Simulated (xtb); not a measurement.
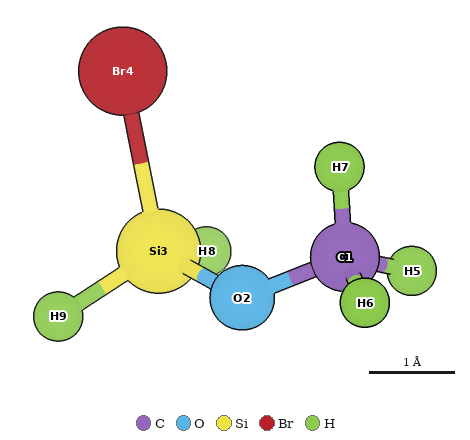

**Figure 1.** The structure (ball-and-stick view, seen at a tilt; atoms are numbered from 1 in the order of the input). Bond lengths as drawn: Br–Si 2.21 Å, C–H 1.09 Å, C–O 1.40 Å, H–Si 1.44 to 1.45 Å and O–Si 1.61 Å.

# Single-point calculation, with input and output: CH$_{5}$BrOSi

System: CH$_{5}$BrOSi, SMILES CO[SiH2]Br.
Method: GFN2-xTB (xtb 6.7.1).

The geometry comes from this level: GFN2-xTB.

Input file (geom.xyz):
```
9

C     -0.54582     0.46005    -1.19927
O     -0.06316    -0.59578    -0.42316
Si     0.39095    -0.66624     1.11663
Br     1.84593     0.95539     1.51120
H     -1.57162     0.70641    -0.91459
H     -0.52740     0.14335    -2.24190
H      0.08016     1.34879    -1.08059
H     -0.68114    -0.41438     2.06727
H      1.07211    -1.93759     1.16441
```

File detailed.inp:
```
$scc
   broydamp=1.0
$end
```

Machine: 1 thread of Intel Xeon @ 2.70GHz, 189 GiB of memory available, shared host.

Command:
```bash
xtb geom.xyz -u 0 --gfn2 -I detailed.inp | tee geom.out
```

Log:
```
* xtb version 6.7.1
   ID    Z sym.   atoms
    1    6 C      1
    2    8 O      2
    3   14 Si     3
    4   35 Br     4
    5    1 H      5-9

           -------------------------------------------------
          |                Calculation Setup                |
           -------------------------------------------------

          program call               : xtb geom.xyz -u 0 --gfn2 -I detailed.inp
          coordinate file            : geom.xyz
          omp threads                :                     1

           -------------------------------------------------
          |                 G F N 2 - x T B                 |
           -------------------------------------------------

      * Hamiltonian:
        H0-scaling (s, p, d)           1.850000    2.230000    2.230000
        zeta-weighting                 0.500000
      * Dispersion:
        s8                             2.700000
        a1                             0.520000
        a2                             5.000000
        s9                             5.000000
      * Repulsion:
        kExp                           1.500000    1.000000
        rExp                           1.000000
      * Coulomb:
        alpha                          2.000000
        third order                    shell-resolved
        anisotropic                    true
        a3                             3.000000
        a5                             4.000000
        cn-shift                       1.200000
        cn-exp                         4.000000
        max-rad                        5.000000

          ...................................................
          :                      SETUP                      :
          :.................................................:
          :  # basis functions                  33          :
          :  # atomic orbitals                  31          :
          :  # shells                           15          :
          :  # electrons                        26          :
          :  max. iterations                   250          :
          :  Hamiltonian                  GFN2-xTB          :
          :  restarted?                      false          :
          :  GBSA solvation                  false          :
          :  PC potential                    false          :
          :  electronic temp.          300.0000000     K    :
          :  accuracy                    1.0000000          :
          :  -> integral cutoff          0.2500000E+02      :
          :  -> integral neglect         0.1000000E-07      :
          :  -> SCF convergence          0.1000000E-05 Eh   :
          :  -> wf. convergence          0.1000000E-03 e    :
          :  Broyden damping             1.0000000          :
          :  net charge                          0          :
          :  unpaired electrons                  0          :
          ...................................................

 iter      E             dE          RMSdq      gap      omega  full diag
   1    -14.6661762 -0.146662E+02  0.756E+00    7.23       0.0  T
   2    -13.4271498  0.123903E+01  0.147E+01    1.86       1.0  T
   3    -14.5760142 -0.114886E+01  0.617E+00    7.12       1.0  T
   4    -14.7368628 -0.160849E+00  0.269E+00    6.77       1.0  T
   5    -14.7548168 -0.179540E-01  0.136E+00    6.57       1.0  T
   6    -14.7686238 -0.138070E-01  0.115E+00    5.76       1.0  T
   7    -14.7587918  0.983198E-02  0.171E+00    5.42       1.0  T
   8    -14.7690111 -0.102193E-01  0.538E-01    5.89       1.0  T
   9    -14.7699999 -0.988850E-03  0.335E-01    6.00       1.0  T
  10    -14.7705346 -0.534720E-03  0.226E-01    6.05       1.0  T
  11    -14.7707801 -0.245497E-03  0.385E-02    6.15       1.0  T
  12    -14.7707850 -0.486716E-05  0.729E-03    6.14       4.6  T
  13    -14.7707854 -0.363145E-06  0.105E-03    6.14      31.7  T
  14    -14.7707854 -0.822595E-09  0.100E-03    6.14      33.3  T
  15    -14.7707854 -0.393448E-08  0.125E-04    6.14     267.5  T
  16    -14.7707854 -0.272227E-10  0.592E-05    6.14     562.6  T

   *** convergence criteria satisfied after 16 iterations ***

         #    Occupation            Energy/Eh            Energy/eV
      -------------------------------------------------------------
         1        2.0000           -0.8496812             -23.1210
       ...           ...                  ...                  ...
         7        2.0000           -0.5479362             -14.9101
         8        2.0000           -0.4762305             -12.9589
         9        2.0000           -0.4697604             -12.7828
        10        2.0000           -0.4534896             -12.3401
        11        2.0000           -0.4424762             -12.0404
        12        2.0000           -0.4243116             -11.5461
        13        2.0000           -0.4227556             -11.5038 (HOMO)
        14                         -0.1971707              -5.3653 (LUMO)
        15                         -0.1961715              -5.3381
        16                         -0.1498544              -4.0777
        17                         -0.0714093              -1.9431
        18                         -0.0519690              -1.4141
       ...                                ...                  ...
        31                          0.9668318              26.3088
      -------------------------------------------------------------
                  HL-Gap            0.2255850 Eh            6.1385 eV
             Fermi-level           -0.3099631 Eh           -8.4345 eV

 SCC (total)                   0 d,  0 h,  0 min,  0.007 sec
 SCC setup                      ...        0 min,  0.000 sec (  1.777%)
 Dispersion                     ...        0 min,  0.000 sec (  0.663%)
 classical contributions        ...        0 min,  0.000 sec (  0.283%)
 integral evaluation            ...        0 min,  0.001 sec ( 13.642%)
 iterations                     ...        0 min,  0.004 sec ( 55.773%)
 molecular gradient             ...        0 min,  0.002 sec ( 26.343%)
 printout                       ...        0 min,  0.000 sec (  1.361%)

         :::::::::::::::::::::::::::::::::::::::::::::::::::::
         ::                     SUMMARY                     ::
         :::::::::::::::::::::::::::::::::::::::::::::::::::::
         :: total energy             -14.668454948341 Eh    ::
         :: gradient norm              0.000398600191 Eh/a0 ::
         :: HOMO-LUMO gap              6.138479392938 eV    ::
         ::.................................................::
         :: SCC energy               -14.770781254139 Eh    ::
         :: -> isotropic ES            0.038663070559 Eh    ::
         :: -> anisotropic ES         -0.004657166614 Eh    ::
         :: -> anisotropic XC         -0.019515972193 Eh    ::
         :: -> dispersion             -0.005479917558 Eh    ::
         :: repulsion energy           0.102326305799 Eh    ::
         :: add. restraining           0.000000000000 Eh    ::
         :: total charge               0.000000000000 e     ::
         :::::::::::::::::::::::::::::::::::::::::::::::::::::

           -------------------------------------------------
          |                Property Printout                |
           -------------------------------------------------

    * Orbital Energies and Occupations

         #    Occupation            Energy/Eh            Energy/eV
      -------------------------------------------------------------
         1        2.0000           -0.8496812             -23.1210
         2        2.0000           -0.7738401             -21.0573
         3        2.0000           -0.6889605             -18.7476
         4        2.0000           -0.6216052             -16.9147
         5        2.0000           -0.5605101             -15.2523
         6        2.0000           -0.5577493             -15.1771
         7        2.0000           -0.5479362             -14.9101
         8        2.0000           -0.4762305             -12.9589
         9        2.0000           -0.4697604             -12.7828
        10        2.0000           -0.4534896             -12.3401
        11        2.0000           -0.4424762             -12.0404
        12        2.0000           -0.4243116             -11.5461
        13        2.0000           -0.4227556             -11.5038 (HOMO)
        14                         -0.1971707              -5.3653 (LUMO)
        15                         -0.1961715              -5.3381
        16                         -0.1498544              -4.0777
        17                         -0.0714093              -1.9431
        18                         -0.0519690              -1.4141
        19                         -0.0178212              -0.4849
        20                          0.0378211               1.0292
        21                          0.0423124               1.1514
        22                          0.0883957               2.4054
        23                          0.1020650               2.7773
        24                          0.1227453               3.3401
       ...                                ...                  ...
        31                          0.9668318              26.3088
      -------------------------------------------------------------
                  HL-Gap            0.2255850 Eh            6.1385 eV
             Fermi-level           -0.3099631 Eh           -8.4345 eV

     #   Z          covCN         q      C6AA      α(0)
     1   6 C        3.675     0.051    19.932     6.397
     2   8 O        1.621    -0.365    20.209     6.068
     3  14 Si       3.494     0.551    99.560    19.323
     4  35 Br       0.828    -0.212   190.686    22.264
     5   1 H        0.924     0.035     2.514     2.479
     6   1 H        0.925     0.054     2.275     2.359
     7   1 H        0.924     0.045     2.389     2.417
     8   1 H        0.921    -0.079     4.895     3.460
     9   1 H        0.923    -0.078     4.858     3.447

 Mol. C6AA /au·bohr⁶  :       1722.716328
 Mol. C8AA /au·bohr⁸  :      71796.676646
 Mol. α(0) /au        :         68.213562

Wiberg/Mayer (AO) data.
largest (>0.10) Wiberg bond orders for each atom

 ---------------------------------------------------------------------------
     #   Z sym  total        # sym  WBO       # sym  WBO       # sym  WBO
 ---------------------------------------------------------------------------
     1   6 C    3.938 --     2 O    0.986     5 H    0.983     7 H    0.982
                             6 H    0.980
     2   8 O    2.293 --     3 Si   1.185     1 C    0.986
     3  14 Si   4.042 --     2 O    1.185     4 Br   1.084     8 H    0.879
                             9 H    0.876
     4  35 Br   1.203 --     3 Si   1.084
     5   1 H    0.999 --     1 C    0.983
     6   1 H    0.997 --     1 C    0.980
     7   1 H    0.998 --     1 C    0.982
     8   1 H    0.994 --     3 Si   0.879
     9   1 H    0.994 --     3 Si   0.876
 ---------------------------------------------------------------------------

Topologies differ in total number of bonds
Writing topology from bond orders to xtbtopo.mol

molecular dipole:
                 x           y           z       tot (Debye)
 q only:       -0.551      -0.096      -0.131
   full:       -1.625      -1.177      -0.516       5.265
molecular quadrupole (traceless):
                xx          xy          yy          xz          yz          zz
 q only:       -2.035      -2.371      -0.031      -1.091      -3.734       2.066
  q+dip:       -4.789     -10.162       0.173      -7.726      -7.722       4.616
   full:       -5.230      -9.908       0.349      -6.543      -9.005       4.881

           -------------------------------------------------
          | TOTAL ENERGY              -14.668454948341 Eh   |
          | GRADIENT NORM               0.000398600191 Eh/α |
          | HOMO-LUMO GAP               6.138479392938 eV   |
           -------------------------------------------------

------------------------------------------------------------------------
------------------------------------------------------------------------
 total:
 *  cpu-time:     0 d,  0 h,  0 min,  0.017 sec
 * ratio c/w:     1.000 speedup
 SCF:
 *  cpu-time:     0 d,  0 h,  0 min,  0.007 sec
 * ratio c/w:     0.999 speedup
```

Standard error:
```
normal termination of xtb
```

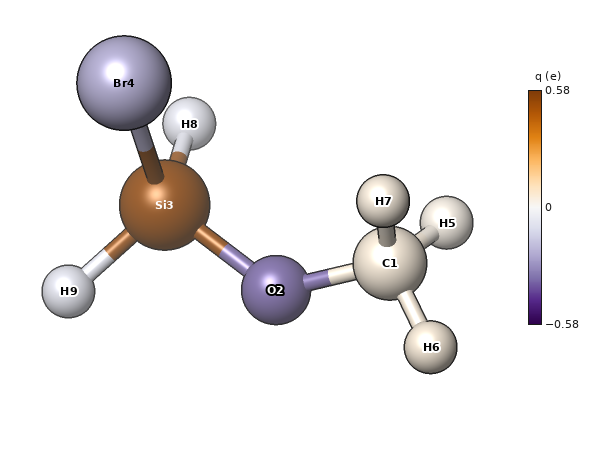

**Figure 2.** Mulliken charges, as the colour of each atom (ball-and-stick view, seen at a tilt; atoms are numbered from 1 in the order of the input). By element: C +0.05, O −0.37, Si +0.55, Br −0.21 and H −0.08 to +0.05 e.

Summary:

```csv
quantity,value
outcome,converged
electrons treated,26
total energy,−14.668455 hartree
dispersion energy,−0.005480 hartree
basis functions,33
HOMO,−11.50 eV
LUMO,−5.37 eV
dipole moment,5.27 D
peak memory,0.073 GiB
```
